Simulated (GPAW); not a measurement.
# Calculation of the molecule and its ions of CH4NSb

System: CH4NSb, SMILES C=[N][SbH2].
Method: revPBE/real-space grid, scalar-relativistic datasets (GPAW 26.7.0).

The geometry comes from this level: GFN2-xTB.

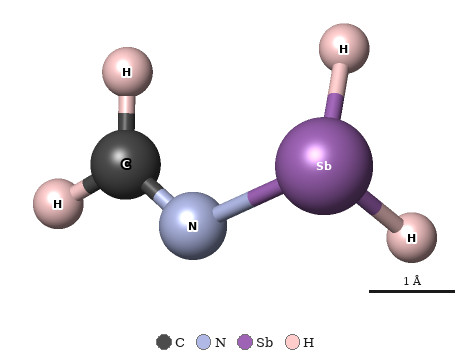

The input geometry (ball-and-stick view, seen at a tilt). Sticks mark near contacts.

Input file (run.py):
```python
import numpy as np
from ase import Atoms
from ase.units import Bohr
from gpaw import GPAW

# Structure
positions_bohr = np.array(
              [[ -1.858905,  -0.820179,  -1.320446],
               [  0.124117,  -1.642777,  -0.350828],
               [  1.898608,   0.010564,   2.650964],
               [ -2.670240,  -1.826345,  -2.917926],
               [ -2.893757,   0.863510,  -0.708326],
               [  0.953612,   3.010712,   1.883396],
               [  4.446563,   0.404496,   0.763166]])
molecule = Atoms(['C', 'N', 'Sb', 'H', 'H', 'H', 'H'], positions=positions_bohr * Bohr)
molecule.center(vacuum=4.5)

energies = {}
for name, charge, unpaired in [('neutral', 0, 0), ('oxidised', 1, 1)]:
    molecule.set_initial_magnetic_moments([unpaired / len(molecule)] * len(molecule))
    calc = GPAW(mode='fd',
                charge=charge,
                occupations={'name': 'fermi-dirac', 'width': 0.0, 'fixmagmom': unpaired > 0},
                xc='revPBE',
                symmetry='off',
                maxiter=100,
                h=0.25,
                txt=f'{name}.txt')
    molecule.calc = calc
    energies[name] = molecule.get_potential_energy()
    print(f'{name:10} {energies[name]:12.5f} eV')

ip = energies['oxidised'] - energies['neutral']
print(f'Vertical IP = {ip:.3f} eV')
```

Run on 1 thread of Arm Neoverse V1, 24 GiB of memory available, shared host.

Run as:
```bash
python3 -u run.py | tee run.out
```

What the program printed:
```
neutral       -32.71519 eV
oxidised      -24.05471 eV
Vertical IP = 8.660 eV
```

Results in brief:

| quantity | value |
| --- | --- |
| outcome | converged |
| ionisation energy | 8.66 eV |
| wall time | 41 s |
| peak memory | 0.68 GiB |

Remarks:

On so coarse a grid the energy depends on the position of the molecule, which gives spurious forces.
